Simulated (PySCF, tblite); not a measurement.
# C₂H₈F₂Ge₂: geometry, infrared bands and NMR shifts

Wanted: the infrared bands and NMR shifts of C₂H₈F₂Ge₂ (`F[CH2][GeH]([GeH3])[CH2]F`), by calculation.

The runs use tblite 0.8.0 and PySCF 2.14.0, with density-fitted response routines of our own; the level of theory stands in each step. All values are computed, except where a source is named. Atoms are numbered from 0 throughout.

**1. The starting structure**

14 atoms, charge 0, multiplicity 1; geometry from: force field or distance geometry start.

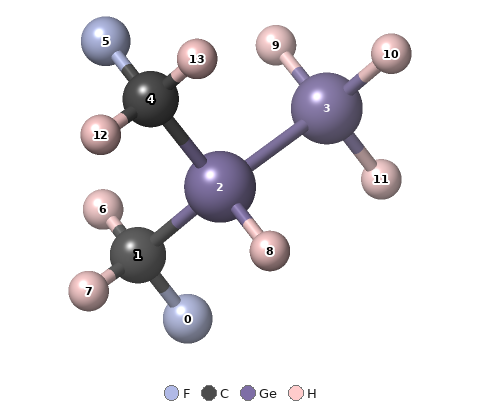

The starting geometry (fluorine light blue, carbon dark grey, germanium purple, hydrogen pink), atoms numbered.

**2. Relaxing the molecule with GFN2-xTB**

Job settings and geometry (Å):

```
{"job": {"kind": "relax", "xc": "GFN2-xTB", "basis": "xTB"}, "charge": 0, "multiplicity": 1}
F      0.570900    -2.570600     0.852300
C     -0.433700    -1.837500     0.211500
Ge    -0.168100     0.047300     0.588200
Ge     1.951300     0.750800    -0.266200
C     -1.580500     1.069000    -0.287100
F     -1.528400     0.849900    -1.659900
H     -0.375000    -2.014300    -0.876600
H     -1.414800    -2.157300     0.604400
H     -0.232600     0.295000     2.114600
H      1.997000     0.493600    -1.782300
H      2.149500     2.251300     0.028100
H      3.066500    -0.077500     0.439400
H     -2.572900     0.749900     0.102200
H     -1.430100     2.150100    -0.090700
```

Command:

```
OMP_NUM_THREADS=1 python probes_run.py task.json out
```

One launch serves the whole session: the jobs run in the order shown.

The program printed:

```text
step      E/eV     max force
  0    -589.21026    1.480
  1    -589.29500    0.819
  2    -589.36392    0.523
  3    -589.38759    0.415
  4    -589.40534    0.276
  5    -589.41069    0.242
  6    -589.42094    0.359
  7    -589.43156    0.402
  8    -589.44139    0.267
  9    -589.44544    0.144
 10    -589.44673    0.065
 11    -589.44731    0.072
 12    -589.44796    0.065
 13    -589.44853    0.061
 14    -589.44898    0.053
 15    -589.44930    0.052
 16    -589.44955    0.060
 17    -589.44977    0.051
 18    -589.44997    0.039
 19    -589.45014    0.035
 20    -589.45026    0.033
 21    -589.45036    0.032
 22    -589.45046    0.028
 23    -589.45055    0.027
 24    -589.45064    0.022
 25    -589.45073    0.032
 26    -589.45081    0.028
 27    -589.45087    0.019
 28    -589.45092    0.018
 29    -589.45097    0.020
 30    -589.45102    0.023
 31    -589.45107    0.019
 32    -589.45111    0.014
 33    -589.45114    0.020
 34    -589.45120    0.027
 35    -589.45131    0.036
 36    -589.45153    0.055
 37    -589.45184    0.063
 38    -589.45209    0.047
 39    -589.45221    0.022
 40    -589.45226    0.016
 41    -589.45230    0.022
 42    -589.45238    0.029
 43    -589.45247    0.039
 44    -589.45255    0.033
 45    -589.45260    0.017
 46    -589.45262    0.013
 47    -589.45265    0.014
 48    -589.45268    0.020
 49    -589.45270    0.018
 50    -589.45273    0.015
 51    -589.45277    0.018
 52    -589.45283    0.023
 53    -589.45291    0.032
 54    -589.45298    0.025
 55    -589.45302    0.014
 56    -589.45306    0.014
 57    -589.45310    0.019
 58    -589.45315    0.026
 59    -589.45322    0.028
 60    -589.45330    0.029
 61    -589.45340    0.030
 62    -589.45352    0.033
 63    -589.45365    0.037
 64    -589.45376    0.026
 65    -589.45383    0.041
 66    -589.45390    0.028
 67    -589.45402    0.022
 68    -589.45429    0.020
 69    -589.45437    0.020
 70    -589.45442    0.017
 71    -589.45444    0.019
 72    -589.45448    0.017
 73    -589.45451    0.018
 74    -589.45454    0.013
 75    -589.45455    0.006
```

Relaxation path: (not every step is listed)

```
step  energy from step 0 (eV)  largest force (eV/Å)
   0                   0.0000                1.4804
   1                  -0.0847                0.8193
   2                  -0.1537                0.5225
   3                  -0.1773                0.4153
   4                  -0.1951                0.2763
   5                  -0.2004                0.2424
   6                  -0.2107                0.3587
   7                  -0.2213                0.4021
   8                  -0.2311                0.2674
  14                  -0.2387                0.0529
  20                  -0.2400                0.0334
  26                  -0.2406                0.0284
  32                  -0.2409                0.0145
  38                  -0.2418                0.0465
  44                  -0.2423                0.0333
  50                  -0.2425                0.0149
  56                  -0.2428                0.0136
  62                  -0.2433                0.0333
  68                  -0.2440                0.0199
  70                  -0.2442                0.0171
  71                  -0.2442                0.0192
  72                  -0.2442                0.0167
  73                  -0.2443                0.0184
  74                  -0.2443                0.0130
  75                  -0.2443                0.0062
```

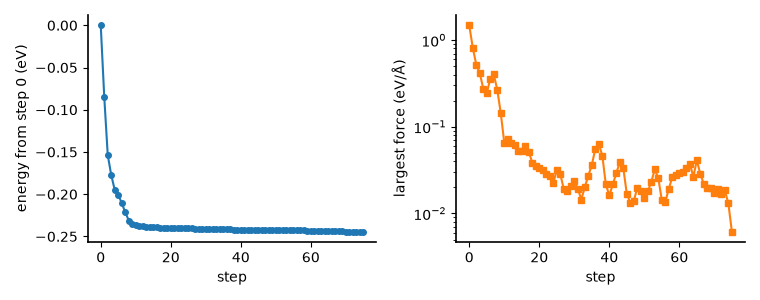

Energy and largest force along the relaxation.

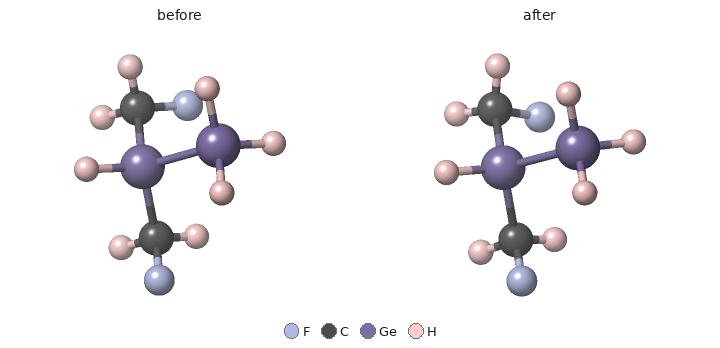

Before and after, at one scale.

Close pairs (by a distance rule), those that changed most:

```
   bond  before (Å)  after (Å)  change (Å)
Ge3–H11       1.558      1.494      -0.064
 C1–Ge2       1.940      1.995      +0.054
 Ge2–C4       1.951      2.003      +0.053
Ge3–H10       1.542      1.500      -0.042
 Ge3–H9       1.538      1.497      -0.041
 Ge2–H8       1.548      1.521      -0.027
 C4–H12       1.113      1.091      -0.021
 C4–H13       1.109      1.091      -0.018
```

The next job starts from the end point, and lists it.

**3. Harmonic vibrations with GFN2-xTB**

Job settings and geometry (Å):

```
{"job": {"kind": "ir", "xc": "GFN2-xTB", "basis": "xTB"}, "charge": 0, "multiplicity": 1}
F      0.555337    -2.562375     0.757650
C     -0.476304    -1.840151     0.187258
Ge    -0.125852     0.083106     0.582809
Ge     2.027646     0.765541    -0.216792
C     -1.639714     1.087123    -0.261867
F     -1.737350     0.603105    -1.553749
H     -0.463670    -2.058178    -0.883050
H     -1.405633    -2.215531     0.620679
H     -0.267347     0.256152     2.086959
H      2.157795     0.625529    -1.701575
H      2.307688     2.206992     0.090617
H      3.143379    -0.020326     0.390831
H     -2.603854     0.905992     0.216649
H     -1.472799     2.162548    -0.338583
```

The program printed:

```text
mode    cm-1     km/mol
  1     -28.7      0.09
  2      23.9      2.60
  3      31.5      4.99
  4      65.9      2.99
  5      99.4      1.81
  6     116.9      0.83
  7     212.4      6.82
  8     251.0      1.31
  9     281.8     34.65
 10     396.8     23.27
 11     408.2     12.77
 12     519.0     16.78
 13     569.2     77.40
 14     589.1     45.72
 15     631.4    306.23
 16     706.5    347.79
 17     737.6    218.76
 18     799.6     85.31
 19     853.9    127.58
 20     855.4    129.59
 21     999.1     44.01
 22    1003.9     79.12
 23    1173.6      5.59
 24    1177.0     31.11
 25    1228.1     11.26
 26    1232.8      9.72
 27    1415.7      1.86
 28    1423.0      1.81
 29    1856.8    433.56
 30    1952.9    195.37
 31    2038.9    487.16
 32    2064.4    441.80
 33    2945.7     14.14
 34    2946.2     20.33
 35    2951.5     38.50
 36    2959.9     23.27
```

Which atoms move in the most intense modes:

```
cm⁻¹  km/mol                               atoms
 631   306.2                    H8 65 %, C4 12 %
 706   347.8         H12 30 %, H13 28 %, C4 19 %
 738   218.8  H6 20 %, H7 19 %, H8 17 %, C1 16 %
 855   129.6         H10 52 %, H9 27 %, H11 20 %
1857   433.6                             H8 98 %
1953   195.4         H10 52 %, H9 28 %, H11 19 %
2039   487.2                   H9 50 %, H10 43 %
2064   441.8                   H11 75 %, H9 20 %
```

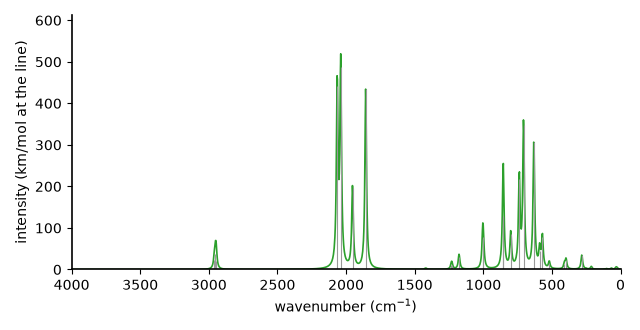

The infrared spectrum from these modes, unscaled. Lines are broadened to a width of 14 cm⁻¹ (Lorentzian).

**4. NMR shieldings: PBE0/pcSseg-1**

Same as in step 3 but for these lines:

```diff
@@ -1,2 +1,2 @@
-{"job": {"kind": "ir", "xc": "GFN2-xTB", "basis": "xTB"}, "charge": 0, "multiplicity": 1}
+{"job": {"kind": "nmr", "xc": "PBE0", "basis": "pcSseg-1"}, "charge": 0, "multiplicity": 1}
 F      0.555337    -2.562375     0.757650
```

Method: GIAO PBE0/pcSseg-1 NMR shielding, non-relativistic, gas phase.

The program printed:

```text
coarse grid: 55568 points
cycle   1  E = -4433.2917836028  dE = -9.898e-01  |g| = 1.287e+00  |ddm| = 3.407e+00
cycle   2  E = -4433.2125240802  dE =  7.926e-02  |g| = 1.407e+00  |ddm| = 1.305e+00
cycle   3  E = -4433.4076317492  dE = -1.951e-01  |g| = 1.897e-01  |ddm| = 8.824e-01
cycle   4  E = -4433.4124170064  dE = -4.785e-03  |g| = 7.121e-02  |ddm| = 1.283e-01
cycle   5  E = -4433.4130036724  dE = -5.867e-04  |g| = 7.716e-03  |ddm| = 4.064e-02
cycle   6  E = -4433.4130156806  dE = -1.201e-05  |g| = 2.041e-03  |ddm| = 9.674e-03
cycle   7  E = -4433.4130168038  dE = -1.123e-06  |g| = 5.580e-04  |ddm| = 2.279e-03
final grid: 114680 points
cycle   8  E = -4433.4129842534  dE = -1.870e-08  |g| = 6.536e-04  |ddm| = 1.529e-03
cycle   9  E = -4433.4129842147  dE =  3.871e-08  |g| = 8.121e-04  |ddm| = 1.007e-03
cycle  10  E = -4433.4129843312  dE = -1.165e-07  |g| = 6.116e-05  |ddm| = 5.483e-04
cycle  11  E = -4433.4129843317  dE = -4.929e-10  |g| = 9.671e-06  |ddm| = 4.027e-05
converged SCF energy = -4433.4129843317

GIAO shielding tensors (ppm)
atom      isotropic    diamagn.    paramagn.     s11        s22        s33       span
  0 F      465.651     473.194      -7.543    402.263    484.786    509.904    107.641
  1 C      105.483     246.173    -140.689     50.906     84.305    181.240    130.334
  2 Ge    1486.484    2755.209   -1268.726   1405.262   1488.506   1565.683    160.421
  3 Ge    1688.282    2754.681   -1066.399   1670.510   1680.838   1713.499     42.989
  4 C      104.825     246.269    -141.444     50.850     85.054    178.571    127.721
  5 F      459.938     474.921     -14.984    394.963    487.182    497.668    102.704
  6 H       26.282      29.589      -3.307     20.859     27.767     30.220      9.361
  7 H       26.165      28.916      -2.751     20.923     27.129     30.442      9.520
  8 H       27.249      29.124      -1.875     20.959     21.828     38.960     18.001
  9 H       28.271      28.657      -0.386     21.379     22.907     40.526     19.147
 10 H       28.405      28.511      -0.106     21.499     22.595     41.119     19.620
 11 H       28.310      28.446      -0.136     21.060     23.036     40.834     19.773
 12 H       26.380      28.837      -2.457     21.136     26.768     31.236     10.100
 13 H       26.466      29.172      -2.706     21.781     26.549     31.068      9.288
```

Run time: 54 s. Hardware: 1 thread of Arm Neoverse N1, shared host; peak memory 0.79 GiB.

Shifts follow as δ = σ(reference) − σ, with reference shieldings (ppm) from runs at the same level and on the same kind of geometry: 1H TMS 31.72, 13C TMS 186.9, 19F CFCl3 170.9, 73Ge GeMe4 1331. The references are single molecules in the gas phase, so shifts against H2O, NH3, PH3, H3PO4 or CFCl3 are not on the usual liquid scales and can be off by tens of ppm. Atoms listed in one row are averaged.

```
       atoms                                environment  σ (ppm)  δ (ppm)
      C1, C4                 sp3 CH2 bonded to F and Ge    105.2     81.8
     H7, H13  hydrogen on an sp3 CH2 bonded to F and Ge    26.32     5.40
     H6, H12  hydrogen on an sp3 CH2 bonded to F and Ge    26.33     5.39
          H8  hydrogen on a germanium bonded to 2 C, Ge    27.25     4.47
H9, H10, H11       hydrogen on a germanium bonded to Ge    28.33     3.39
      F0, F5                  fluorine on an sp3 carbon    462.8   -291.8
         Ge2             germanium bonded to 2 C, Ge, H     1486     -156
         Ge3                germanium bonded to Ge, 3 H     1688     -357
```

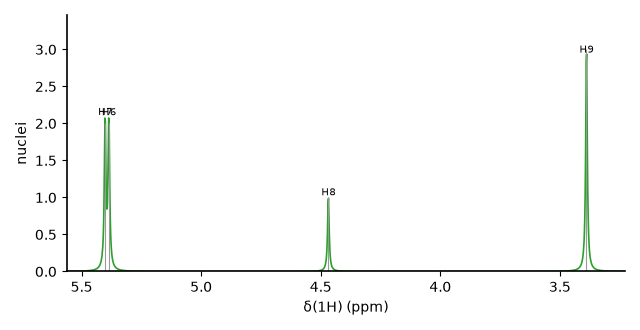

1H lines at the computed shifts, without couplings. Lines are broadened to a width of 0.01 ppm (Lorentzian).

The run also stored atomic charges by several schemes (e):

```
 atoms  Mulliken    IAO  Hirshfeld  ESP fit
F0, F5     -0.34  -0.33      -0.13    -0.23
C1, C4     -0.08  -0.19      -0.06    -0.05
   Ge2      0.25   0.51       0.27     0.25
   Ge3      0.04   0.21       0.21     0.12
```

ESP fit charges:

F0 -0.25; C1 0.05; Ge2 0.25; Ge3 0.12; C4 -0.14; F5 -0.21; H6 0.07; H7 0.07; H8 -0.08; H9 -0.03; H10 -0.05; H11 -0.03; H12 0.12; H13 0.12

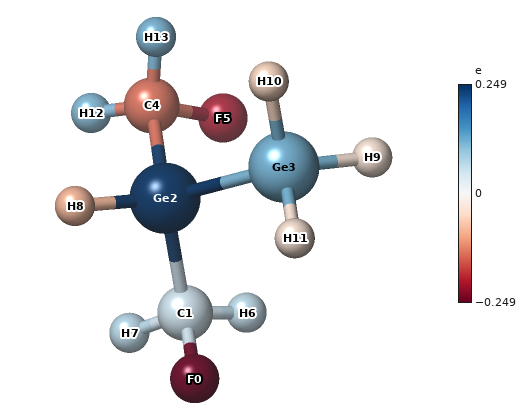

ESP fit charges, as colours on the atoms.

Mayer bond orders: F0–C1 0.84, C1–Ge2 0.95, Ge2–Ge3 0.93, Ge2–C4 0.90, C4–F5 0.84.

**5. Results**

| quantity | value |
| --- | --- |
| strongest single infrared mode (GFN2-xTB) | 2039 cm⁻¹, 487 km/mol |
| zero-point energy (GFN2-xTB) | 53.6 kcal/mol |
| 13C shifts against TMS (PBE0/pcSseg-1, means over atoms taken as alike) | 81.8 ppm |
| 1H shifts against TMS (PBE0/pcSseg-1, means over atoms taken as alike) | 5.40, 5.39, 4.47, 3.39 ppm |
| 19F shifts against CFCl3 (PBE0/pcSseg-1, means over atoms taken as alike) | -291.8 ppm |
| 73Ge shifts against GeMe4 (PBE0/pcSseg-1) | -156, -357 ppm |

**Reading.** Over 75 steps the energy fell by 0.244 eV; of the close pairs, Ge3–H11 changed most, 1.558 to 1.494 Å. The lowest mode is imaginary (29i cm⁻¹), so the xTB geometry is not a minimum. The strongest single mode, at 2039 cm⁻¹, moves mainly H9 and H10. Unscaled tight-binding wavenumbers are off by several per cent, some by more. Its intensities can rank the bands wrongly. At PBE0/pcSseg-1: The widest tensor belongs to Ge2: span 160 ppm, with a paramagnetic part of -1269 ppm. Spin-orbit coupling is left out, which matters for shieldings and couplings at and beside the heavy atoms.
